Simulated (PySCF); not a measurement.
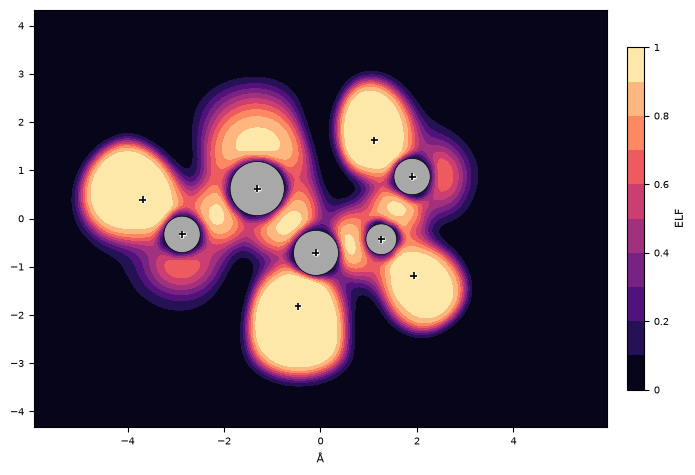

The electron localisation function on a plane through atoms (crosses mark nuclei in the plane; grey discs cover the cores).

Theory: PySCF 2.14.0, PBE0/pcSseg-1, SCF density, gas phase, non-relativistic.

Candidates:
A. C$_{5}$H$_{13}$FOSi$_{2}$
B. C$_{3}$H$_{10}$BNS (SMILES CCNBSC)
C. C$_{3}$H$_{11}$NO$_{2}$Si$_{3}$

Question: Which system is this?

Answer: Candidate B: C$_{3}$H$_{10}$BNS on the plane of atoms S5, B4 and H13, which holds C, N, B, S and H. B–N (1.38 Å): the ELF peaks at about 0.90 between the atoms (a polar covalent bond). C–N (1.45 Å): the ELF peaks at about 0.95 between the atoms: localised, covalent bonding.

Run times: 3 timed runs behind this (PBE0/pcSseg-1 NMR shielding; inputs of 16 to 22 atoms) took 44 s to 1.9 min of wall time each, on one thread of Arm Neoverse N1. The hosts were shared with other jobs.
